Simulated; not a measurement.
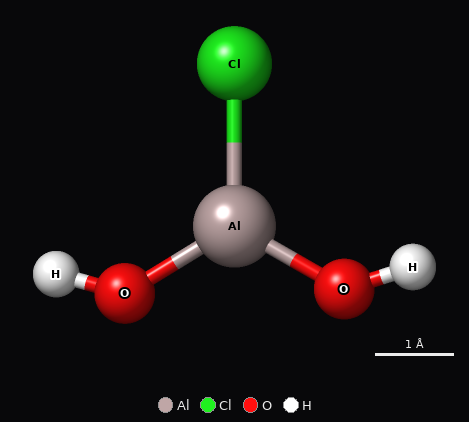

Figure 1. The starting structure (ball-and-stick view, seen at a tilt). Sticks mark near contacts. Bond lengths as drawn: Al–Cl 2.10 Å, Al–O 1.67 Å and H–O 0.94 Å.

# Molecular dynamics, with input and output: AlH$_{2}$ClO$_{2}$ (part 1 of 4)

- system: AlH$_{2}$ClO$_{2}$
- method: RHF/def2-SVP

It belongs to a series of runs on one base structure; here: dynamics from the start.

The input
```yaml
crystal:
  periodic: [false, false, false]
  atoms:
    - { symbol: Al, position_ang: [-0.026535, -0.28677, -0.091301] }
    - { symbol: Cl, position_ang: [0.118048, -0.06367, 1.993461] }
    - { symbol: O, position_ang: [1.352894, -0.407023, -1.023886] }
    - { symbol: H, position_ang: [2.269863, -0.397987, -0.818816] }
    - { symbol: O, position_ang: [-1.522048, -0.34545, -0.830978] }
    - { symbol: H, position_ang: [-2.40202, -0.2977, -0.50488] }
basis:
  gaussian: { orbitals: def2-SVP }
hamiltonian:
  xc: hf
md:
  timestep: 0.5
  n_steps: 250
  ensemble: nve
  temperature: 1000.0
  initial_velocities: maxwell_boltzmann
  seed: 454769
```

Run on 1 thread of AMD EPYC (Zen 3), 64 GiB of memory available, shared host.

Launch command:
```bash
dft run input.yaml --threads 1 --pin off --max-ram 2048MiB --backend cpu --events-out ev --progress --plain --runs-dir out
```

The program's output
```
Engine: dft, x86_64-unknown-linux-gnu
Functional definition: HF
  exchange = exact_x
  correlation = 0
724 factors; integrals over basis functions are off by at most 3.7e-4 eV
mean field evaluation 1: about -23184.3197 eV, gradient 4.8e1 eV
mean field evaluation 2: about -23184.3238 eV, gradient 4.8e1 eV
mean field evaluation 4: about -23188.4353 eV, gradient 2.1e0 eV
mean field evaluation 8: about -23188.4520 eV, gradient 8.9e-5 eV
mean field -23188.45202870 eV, -852.1598943576 hartree, gradient 1.3e-5 eV, S^2 0.000000; 0 other end points of the search recorded, 0 dependent functions left out
the calculation of the forces begins
reference -23188.45202870 eV, -852.1598943576 hartree; 24, 24 occupied and 50, 50 virtual orbitals, 724 factors
md step     0: t =     0.00 fs  T =  1000.0 K  F+E_penalty+E_count = -23188.45202870 eV  E_kin = 0.517040 eV  conserved = -23187.93498871 eV  (26 SCF iters)
these checks for a lower state are left out or cut short: starts, cluster_reference, orbital_swaps, neighbouring_geometries, increment
724 factors; integrals over basis functions are off by at most 3.8e-4 eV
mean field evaluation 16: about -23188.4461 eV, gradient 6.7e-5 eV
mean field -23188.44613440 eV, -852.1596777460 hartree, gradient 6.7e-5 eV, S^2 0.000000; 0 other end points of the search recorded, 0 dependent functions left out
the calculation of the forces begins
reference -23188.44613440 eV, -852.1596777460 hartree; 24, 24 occupied and 50, 50 virtual orbitals, 724 factors
md step     1: t =     0.50 fs  T =   988.9 K  F+E_penalty+E_count = -23188.44613440 eV  E_kin = 0.511314 eV  conserved = -23187.93481999 eV  (23 SCF iters)
[... from here on the SCF iterations and repeated set-up lines of each step are left out, up to the last step ...]
md step     2: t =     1.00 fs  T =   960.1 K  F+E_penalty+E_count = -23188.43085926 eV  E_kin = 0.496405 eV  conserved = -23187.93445377 eV  (23 SCF iters)
md step     3: t =     1.50 fs  T =   923.6 K  F+E_penalty+E_count = -23188.41168020 eV  E_kin = 0.477551 eV  conserved = -23187.93412942 eV  (23 SCF iters)
md step     4: t =     2.00 fs  T =   888.5 K  F+E_penalty+E_count = -23188.39345033 eV  E_kin = 0.459378 eV  conserved = -23187.93407236 eV  (23 SCF iters)
md step     5: t =     2.50 fs  T =   856.4 K  F+E_penalty+E_count = -23188.37707010 eV  E_kin = 0.442773 eV  conserved = -23187.93429754 eV  (23 SCF iters)
md step     6: t =     3.00 fs  T =   821.3 K  F+E_penalty+E_count = -23188.35925372 eV  E_kin = 0.424655 eV  conserved = -23187.93459839 eV  (23 SCF iters)
md step     7: t =     3.50 fs  T =   775.2 K  F+E_penalty+E_count = -23188.33555996 eV  E_kin = 0.400828 eV  conserved = -23187.93473213 eV  (23 SCF iters)
md step     8: t =     4.00 fs  T =   714.5 K  F+E_penalty+E_count = -23188.30402695 eV  E_kin = 0.369426 eV  conserved = -23187.93460130 eV  (23 SCF iters)
md step     9: t =     4.50 fs  T =   642.9 K  F+E_penalty+E_count = -23188.26671271 eV  E_kin = 0.332430 eV  conserved = -23187.93428284 eV  (23 SCF iters)
md step    10: t =     5.00 fs  T =   569.9 K  F+E_penalty+E_count = -23188.22859143 eV  E_kin = 0.294651 eV  conserved = -23187.93394077 eV  (23 SCF iters)
md step    11: t =     5.50 fs  T =   505.4 K  F+E_penalty+E_count = -23188.19503712 eV  E_kin = 0.261311 eV  conserved = -23187.93372614 eV  (23 SCF iters)
md step    12: t =     6.00 fs  T =   455.9 K  F+E_penalty+E_count = -23188.16944023 eV  E_kin = 0.235723 eV  conserved = -23187.93371748 eV  (24 SCF iters)
md step    13: t =     6.50 fs  T =   421.7 K  F+E_penalty+E_count = -23188.15194987 eV  E_kin = 0.218050 eV  conserved = -23187.93390013 eV  (24 SCF iters)
md step    14: t =     7.00 fs  T =   397.5 K  F+E_penalty+E_count = -23188.13971463 eV  E_kin = 0.205543 eV  conserved = -23187.93417132 eV  (23 SCF iters)
md step    15: t =     7.50 fs  T =   375.5 K  F+E_penalty+E_count = -23188.12853408 eV  E_kin = 0.194162 eV  conserved = -23187.93437237 eV  (23 SCF iters)
md step    16: t =     8.00 fs  T =   350.1 K  F+E_penalty+E_count = -23188.11535455 eV  E_kin = 0.180994 eV  conserved = -23187.93436018 eV  (23 SCF iters)
md step    17: t =     8.50 fs  T =   321.7 K  F+E_penalty+E_count = -23188.10044346 eV  E_kin = 0.166337 eV  conserved = -23187.93410661 eV  (24 SCF iters)
md step    18: t =     9.00 fs  T =   297.8 K  F+E_penalty+E_count = -23188.08773176 eV  E_kin = 0.153974 eV  conserved = -23187.93375794 eV  (23 SCF iters)
md step    19: t =     9.50 fs  T =   288.1 K  F+E_penalty+E_count = -23188.08252768 eV  E_kin = 0.148966 eV  conserved = -23187.93356187 eV  (24 SCF iters)
md step    20: t =    10.00 fs  T =   298.1 K  F+E_penalty+E_count = -23188.08778696 eV  E_kin = 0.154112 eV  conserved = -23187.93367462 eV  (25 SCF iters)
md step    21: t =    10.50 fs  T =   324.5 K  F+E_penalty+E_count = -23188.10178830 eV  E_kin = 0.167765 eV  conserved = -23187.93402283 eV  (25 SCF iters)
md step    22: t =    11.00 fs  T =   357.5 K  F+E_penalty+E_count = -23188.11920580 eV  E_kin = 0.184835 eV  conserved = -23187.93437114 eV  (29 SCF iters)
md step    23: t =    11.50 fs  T =   387.0 K  F+E_penalty+E_count = -23188.13461813 eV  E_kin = 0.200100 eV  conserved = -23187.93451771 eV  (24 SCF iters)
md step    24: t =    12.00 fs  T =   408.5 K  F+E_penalty+E_count = -23188.14560862 eV  E_kin = 0.211187 eV  conserved = -23187.93442142 eV  (24 SCF iters)
md step    25: t =    12.50 fs  T =   424.2 K  F+E_penalty+E_count = -23188.15349721 eV  E_kin = 0.219312 eV  conserved = -23187.93418495 eV  (24 SCF iters)
md step    26: t =    13.00 fs  T =   440.7 K  F+E_penalty+E_count = -23188.16183872 eV  E_kin = 0.227876 eV  conserved = -23187.93396274 eV  (25 SCF iters)
md step    27: t =    13.50 fs  T =   464.5 K  F+E_penalty+E_count = -23188.17403343 eV  E_kin = 0.240154 eV  conserved = -23187.93387899 eV  (25 SCF iters)
md step    28: t =    14.00 fs  T =   497.8 K  F+E_penalty+E_count = -23188.19135285 eV  E_kin = 0.257369 eV  conserved = -23187.93398415 eV  (25 SCF iters)
md step    29: t =    14.50 fs  T =   537.4 K  F+E_penalty+E_count = -23188.21212455 eV  E_kin = 0.277883 eV  conserved = -23187.93424197 eV  (23 SCF iters)
md step    30: t =    15.00 fs  T =   575.9 K  F+E_penalty+E_count = -23188.23231371 eV  E_kin = 0.297776 eV  conserved = -23187.93453813 eV  (23 SCF iters)
md step    31: t =    15.50 fs  T =   604.6 K  F+E_penalty+E_count = -23188.24734030 eV  E_kin = 0.312622 eV  conserved = -23187.93471784 eV  (23 SCF iters)
md step    32: t =    16.00 fs  T =   618.6 K  F+E_penalty+E_count = -23188.25448221 eV  E_kin = 0.319819 eV  conserved = -23187.93466297 eV  (23 SCF iters)
md step    33: t =    16.50 fs  T =   619.4 K  F+E_penalty+E_count = -23188.25463048 eV  E_kin = 0.320243 eV  conserved = -23187.93438716 eV  (23 SCF iters)
md step    34: t =    17.00 fs  T =   614.9 K  F+E_penalty+E_count = -23188.25198945 eV  E_kin = 0.317920 eV  conserved = -23187.93406933 eV  (23 SCF iters)
md step    35: t =    17.50 fs  T =   613.8 K  F+E_penalty+E_count = -23188.25133170 eV  E_kin = 0.317385 eV  conserved = -23187.93394685 eV  (23 SCF iters)
md step    36: t =    18.00 fs  T =   619.6 K  F+E_penalty+E_count = -23188.25447156 eV  E_kin = 0.320351 eV  conserved = -23187.93412096 eV  (24 SCF iters)
md step    37: t =    18.50 fs  T =   627.3 K  F+E_penalty+E_count = -23188.25879203 eV  E_kin = 0.324328 eV  conserved = -23187.93446408 eV  (24 SCF iters)
md step    38: t =    19.00 fs  T =   627.4 K  F+E_penalty+E_count = -23188.25914260 eV  E_kin = 0.324410 eV  conserved = -23187.93473276 eV  (23 SCF iters)
md step    39: t =    19.50 fs  T =   612.6 K  F+E_penalty+E_count = -23188.25148478 eV  E_kin = 0.316724 eV  conserved = -23187.93476033 eV  (23 SCF iters)
md step    40: t =    20.00 fs  T =   582.0 K  F+E_penalty+E_count = -23188.23545630 eV  E_kin = 0.300907 eV  conserved = -23187.93454919 eV  (23 SCF iters)
md step    41: t =    20.50 fs  T =   541.9 K  F+E_penalty+E_count = -23188.21440170 eV  E_kin = 0.280174 eV  conserved = -23187.93422803 eV  (24 SCF iters)
md step    42: t =    21.00 fs  T =   501.8 K  F+E_penalty+E_count = -23188.19341400 eV  E_kin = 0.259457 eV  conserved = -23187.93395676 eV  (23 SCF iters)
md step    43: t =    21.50 fs  T =   469.9 K  F+E_penalty+E_count = -23188.17681662 eV  E_kin = 0.242965 eV  conserved = -23187.93385149 eV  (23 SCF iters)
md step    44: t =    22.00 fs  T =   449.4 K  F+E_penalty+E_count = -23188.16629653 eV  E_kin = 0.232350 eV  conserved = -23187.93394694 eV  (23 SCF iters)
md step    45: t =    22.50 fs  T =   437.4 K  F+E_penalty+E_count = -23188.16033991 eV  E_kin = 0.226154 eV  conserved = -23187.93418590 eV  (24 SCF iters)
md step    46: t =    23.00 fs  T =   426.9 K  F+E_penalty+E_count = -23188.15515422 eV  E_kin = 0.220722 eV  conserved = -23187.93443251 eV  (23 SCF iters)
md step    47: t =    23.50 fs  T =   410.6 K  F+E_penalty+E_count = -23188.14682887 eV  E_kin = 0.212307 eV  conserved = -23187.93452172 eV  (28 SCF iters)
md step    48: t =    24.00 fs  T =   385.9 K  F+E_penalty+E_count = -23188.13389325 eV  E_kin = 0.199540 eV  conserved = -23187.93435342 eV  (23 SCF iters)
md step    49: t =    24.50 fs  T =   357.4 K  F+E_penalty+E_count = -23188.11879840 eV  E_kin = 0.184808 eV  conserved = -23187.93399061 eV  (24 SCF iters)
md step    50: t =    25.00 fs  T =   335.1 K  F+E_penalty+E_count = -23188.10690317 eV  E_kin = 0.173242 eV  conserved = -23187.93366109 eV  (24 SCF iters)
md step    51: t =    25.50 fs  T =   327.7 K  F+E_penalty+E_count = -23188.10305595 eV  E_kin = 0.169456 eV  conserved = -23187.93360031 eV  (23 SCF iters)
md step    52: t =    26.00 fs  T =   337.1 K  F+E_penalty+E_count = -23188.10813520 eV  E_kin = 0.174287 eV  conserved = -23187.93384776 eV  (23 SCF iters)
md step    53: t =    26.50 fs  T =   356.4 K  F+E_penalty+E_count = -23188.11847976 eV  E_kin = 0.184269 eV  conserved = -23187.93421059 eV  (22 SCF iters)
md step    54: t =    27.00 fs  T =   375.8 K  F+E_penalty+E_count = -23188.12872476 eV  E_kin = 0.194289 eV  conserved = -23187.93443566 eV  (23 SCF iters)
md step    55: t =    27.50 fs  T =   389.1 K  F+E_penalty+E_count = -23188.13557711 eV  E_kin = 0.201175 eV  conserved = -23187.93440175 eV  (24 SCF iters)
md step    56: t =    28.00 fs  T =   397.5 K  F+E_penalty+E_count = -23188.13968632 eV  E_kin = 0.205518 eV  conserved = -23187.93416866 eV  (23 SCF iters)
md step    57: t =    28.50 fs  T =   407.9 K  F+E_penalty+E_count = -23188.14477836 eV  E_kin = 0.210879 eV  conserved = -23187.93389891 eV  (23 SCF iters)
md step    58: t =    29.00 fs  T =   428.2 K  F+E_penalty+E_count = -23188.15514708 eV  E_kin = 0.221394 eV  conserved = -23187.93375345 eV  (23 SCF iters)
md step    59: t =    29.50 fs  T =   462.8 K  F+E_penalty+E_count = -23188.17310802 eV  E_kin = 0.239286 eV  conserved = -23187.93382220 eV  (24 SCF iters)
md step    60: t =    30.00 fs  T =   509.6 K  F+E_penalty+E_count = -23188.19755955 eV  E_kin = 0.263465 eV  conserved = -23187.93409426 eV  (23 SCF iters)
md step    61: t =    30.50 fs  T =   560.3 K  F+E_penalty+E_count = -23188.22416956 eV  E_kin = 0.289712 eV  conserved = -23187.93445769 eV  (23 SCF iters)
md step    62: t =    31.00 fs  T =   604.3 K  F+E_penalty+E_count = -23188.24718024 eV  E_kin = 0.312447 eV  conserved = -23187.93473319 eV  (23 SCF iters)
md step    63: t =    31.50 fs  T =   633.4 K  F+E_penalty+E_count = -23188.26223235 eV  E_kin = 0.327475 eV  conserved = -23187.93475766 eV  (23 SCF iters)
md step    64: t =    32.00 fs  T =   646.7 K  F+E_penalty+E_count = -23188.26885001 eV  E_kin = 0.334347 eV  conserved = -23187.93450335 eV  (23 SCF iters)
md step    65: t =    32.50 fs  T =   651.1 K  F+E_penalty+E_count = -23188.27078569 eV  E_kin = 0.336639 eV  conserved = -23187.93414623 eV  (23 SCF iters)
md step    66: t =    33.00 fs  T =   656.3 K  F+E_penalty+E_count = -23188.27331763 eV  E_kin = 0.339348 eV  conserved = -23187.93396999 eV  (24 SCF iters)
md step    67: t =    33.50 fs  T =   667.1 K  F+E_penalty+E_count = -23188.27903323 eV  E_kin = 0.344902 eV  conserved = -23187.93413112 eV  (23 SCF iters)
md step    68: t =    34.00 fs  T =   678.9 K  F+E_penalty+E_count = -23188.28553455 eV  E_kin = 0.351023 eV  conserved = -23187.93451124 eV  (23 SCF iters)
md step    69: t =    34.50 fs  T =   681.5 K  F+E_penalty+E_count = -23188.28717349 eV  E_kin = 0.352347 eV  conserved = -23187.93482679 eV  (23 SCF iters)
md step    70: t =    35.00 fs  T =   666.1 K  F+E_penalty+E_count = -23188.27925346 eV  E_kin = 0.344384 eV  conserved = -23187.93486958 eV  (23 SCF iters)
md step    71: t =    35.50 fs  T =   631.6 K  F+E_penalty+E_count = -23188.26120010 eV  E_kin = 0.326564 eV  conserved = -23187.93463593 eV  (23 SCF iters)
md step    72: t =    36.00 fs  T =   584.9 K  F+E_penalty+E_count = -23188.23669567 eV  E_kin = 0.302416 eV  conserved = -23187.93427988 eV  (28 SCF iters)
md step    73: t =    36.50 fs  T =   536.4 K  F+E_penalty+E_count = -23188.21135304 eV  E_kin = 0.277361 eV  conserved = -23187.93399171 eV  (23 SCF iters)
md step    74: t =    37.00 fs  T =   494.8 K  F+E_penalty+E_count = -23188.18973477 eV  E_kin = 0.255832 eV  conserved = -23187.93390303 eV  (23 SCF iters)
md step    75: t =    37.50 fs  T =   462.7 K  F+E_penalty+E_count = -23188.17325808 eV  E_kin = 0.239219 eV  conserved = -23187.93403954 eV  (23 SCF iters)
md step    76: t =    38.00 fs  T =   436.1 K  F+E_penalty+E_count = -23188.15979033 eV  E_kin = 0.225478 eV  conserved = -23187.93431218 eV  (23 SCF iters)
md step    77: t =    38.50 fs  T =   407.2 K  F+E_penalty+E_count = -23188.14508940 eV  E_kin = 0.210546 eV  conserved = -23187.93454305 eV  (23 SCF iters)
md step    78: t =    39.00 fs  T =   369.6 K  F+E_penalty+E_count = -23188.12561592 eV  E_kin = 0.191073 eV  conserved = -23187.93454323 eV  (23 SCF iters)
md step    79: t =    39.50 fs  T =   323.3 K  F+E_penalty+E_count = -23188.10142337 eV  E_kin = 0.167182 eV  conserved = -23187.93424100 eV  (23 SCF iters)
md step    80: t =    40.00 fs  T =   277.3 K  F+E_penalty+E_count = -23188.07715367 eV  E_kin = 0.143370 eV  conserved = -23187.93378348 eV  (23 SCF iters)
md step    81: t =    40.50 fs  T =   244.2 K  F+E_penalty+E_count = -23188.05972484 eV  E_kin = 0.126249 eV  conserved = -23187.93347618 eV  (23 SCF iters)
md step    82: t =    41.00 fs  T =   232.5 K  F+E_penalty+E_count = -23188.05375687 eV  E_kin = 0.120218 eV  conserved = -23187.93353839 eV  (23 SCF iters)
md step    83: t =    41.50 fs  T =   240.7 K  F+E_penalty+E_count = -23188.05834599 eV  E_kin = 0.124448 eV  conserved = -23187.93389814 eV  (23 SCF iters)
md step    84: t =    42.00 fs  T =   258.9 K  F+E_penalty+E_count = -23188.06811765 eV  E_kin = 0.133854 eV  conserved = -23187.93426338 eV  (23 SCF iters)
md step    85: t =    42.50 fs  T =   276.9 K  F+E_penalty+E_count = -23188.07754720 eV  E_kin = 0.143163 eV  conserved = -23187.93438395 eV  (23 SCF iters)
md step    86: t =    43.00 fs  T =   291.2 K  F+E_penalty+E_count = -23188.08476266 eV  E_kin = 0.150539 eV  conserved = -23187.93422327 eV  (23 SCF iters)
md step    87: t =    43.50 fs  T =   306.1 K  F+E_penalty+E_count = -23188.09220677 eV  E_kin = 0.158279 eV  conserved = -23187.93392771 eV  (23 SCF iters)
md step    88: t =    44.00 fs  T =   330.3 K  F+E_penalty+E_count = -23188.10445942 eV  E_kin = 0.170763 eV  conserved = -23187.93369680 eV  (23 SCF iters)
md step    89: t =    44.50 fs  T =   370.3 K  F+E_penalty+E_count = -23188.12513295 eV  E_kin = 0.191459 eV  conserved = -23187.93367374 eV  (23 SCF iters)
md step    90: t =    45.00 fs  T =   426.8 K  F+E_penalty+E_count = -23188.15458665 eV  E_kin = 0.220694 eV  conserved = -23187.93389257 eV  (23 SCF iters)
md step    91: t =    45.50 fs  T =   493.4 K  F+E_penalty+E_count = -23188.18937116 eV  E_kin = 0.255102 eV  conserved = -23187.93426890 eV  (23 SCF iters)
md step    92: t =    46.00 fs  T =   558.9 K  F+E_penalty+E_count = -23188.22357744 eV  E_kin = 0.288951 eV  conserved = -23187.93462601 eV  (23 SCF iters)
md step    93: t =    46.50 fs  T =   612.8 K  F+E_penalty+E_count = -23188.25162806 eV  E_kin = 0.316860 eV  conserved = -23187.93476848 eV  (23 SCF iters)
md step    94: t =    47.00 fs  T =   651.2 K  F+E_penalty+E_count = -23188.27127959 eV  E_kin = 0.336674 eV  conserved = -23187.93460533 eV  (23 SCF iters)
md step    95: t =    47.50 fs  T =   678.3 K  F+E_penalty+E_count = -23188.28493967 eV  E_kin = 0.350687 eV  conserved = -23187.93425264 eV  (23 SCF iters)
md step    96: t =    48.00 fs  T =   703.7 K  F+E_penalty+E_count = -23188.29783440 eV  E_kin = 0.363841 eV  conserved = -23187.93399340 eV  (23 SCF iters)
md step    97: t =    48.50 fs  T =   734.4 K  F+E_penalty+E_count = -23188.31377083 eV  E_kin = 0.379715 eV  conserved = -23187.93405629 eV  (28 SCF iters)
md step    98: t =    49.00 fs  T =   768.5 K  F+E_penalty+E_count = -23188.33177437 eV  E_kin = 0.397368 eV  conserved = -23187.93440606 eV  (23 SCF iters)
md step    99: t =    49.50 fs  T =   796.5 K  F+E_penalty+E_count = -23188.34660532 eV  E_kin = 0.411826 eV  conserved = -23187.93477970 eV  (23 SCF iters)
md step   100: t =    50.00 fs  T =   807.9 K  F+E_penalty+E_count = -23188.35264568 eV  E_kin = 0.417723 eV  conserved = -23187.93492236 eV  (23 SCF iters)
md step   101: t =    50.50 fs  T =   798.7 K  F+E_penalty+E_count = -23188.34775292 eV  E_kin = 0.412985 eV  conserved = -23187.93476802 eV  (23 SCF iters)
md step   102: t =    51.00 fs  T =   773.5 K  F+E_penalty+E_count = -23188.33435011 eV  E_kin = 0.399916 eV  conserved = -23187.93443447 eV  (23 SCF iters)
md step   103: t =    51.50 fs  T =   741.9 K  F+E_penalty+E_count = -23188.31768314 eV  E_kin = 0.383573 eV  conserved = -23187.93411001 eV  (23 SCF iters)
md step   104: t =    52.00 fs  T =   713.6 K  F+E_penalty+E_count = -23188.30289466 eV  E_kin = 0.368948 eV  conserved = -23187.93394631 eV  (23 SCF iters)
md step   105: t =    52.50 fs  T =   693.6 K  F+E_penalty+E_count = -23188.29260069 eV  E_kin = 0.358598 eV  conserved = -23187.93400236 eV  (23 SCF iters)
md step   106: t =    53.00 fs  T =   680.2 K  F+E_penalty+E_count = -23188.28592811 eV  E_kin = 0.351698 eV  conserved = -23187.93422976 eV  (23 SCF iters)
md step   107: t =    53.50 fs  T =   666.9 K  F+E_penalty+E_count = -23188.27928505 eV  E_kin = 0.344797 eV  conserved = -23187.93448824 eV  (23 SCF iters)
md step   108: t =    54.00 fs  T =   646.0 K  F+E_penalty+E_count = -23188.26858955 eV  E_kin = 0.333991 eV  conserved = -23187.93459895 eV  (23 SCF iters)
md step   109: t =    54.50 fs  T =   614.3 K  F+E_penalty+E_count = -23188.25205286 eV  E_kin = 0.317610 eV  conserved = -23187.93444326 eV  (23 SCF iters)
md step   110: t =    55.00 fs  T =   576.1 K  F+E_penalty+E_count = -23188.23195561 eV  E_kin = 0.297886 eV  conserved = -23187.93406962 eV  (23 SCF iters)
md step   111: t =    55.50 fs  T =   541.8 K  F+E_penalty+E_count = -23188.21385426 eV  E_kin = 0.280148 eV  conserved = -23187.93370621 eV  (23 SCF iters)
md step   112: t =    56.00 fs  T =   521.3 K  F+E_penalty+E_count = -23188.20314746 eV  E_kin = 0.269541 eV  conserved = -23187.93360692 eV  (23 SCF iters)
md step   113: t =    56.50 fs  T =   517.4 K  F+E_penalty+E_count = -23188.20133827 eV  E_kin = 0.267505 eV  conserved = -23187.93383314 eV  (23 SCF iters)
md step   114: t =    57.00 fs  T =   524.0 K  F+E_penalty+E_count = -23188.20513442 eV  E_kin = 0.270935 eV  conserved = -23187.93419969 eV  (23 SCF iters)
md step   115: t =    57.50 fs  T =   531.3 K  F+E_penalty+E_count = -23188.20916262 eV  E_kin = 0.274719 eV  conserved = -23187.93444403 eV  (23 SCF iters)
md step   116: t =    58.00 fs  T =   532.7 K  F+E_penalty+E_count = -23188.20987376 eV  E_kin = 0.275443 eV  conserved = -23187.93443080 eV  (23 SCF iters)
md step   117: t =    58.50 fs  T =   528.8 K  F+E_penalty+E_count = -23188.20763034 eV  E_kin = 0.273421 eV  conserved = -23187.93420976 eV  (24 SCF iters)
md step   118: t =    59.00 fs  T =   526.2 K  F+E_penalty+E_count = -23188.20600603 eV  E_kin = 0.272068 eV  conserved = -23187.93393799 eV  (23 SCF iters)
md step   119: t =    59.50 fs  T =   533.0 K  F+E_penalty+E_count = -23188.20937190 eV  E_kin = 0.275598 eV  conserved = -23187.93377357 eV  (23 SCF iters)
```

The run behind this (6 atoms in its input) needed 4.4 min on one thread of AMD EPYC 7R43 (Zen 3). The machine was shared, and the program was a development build.
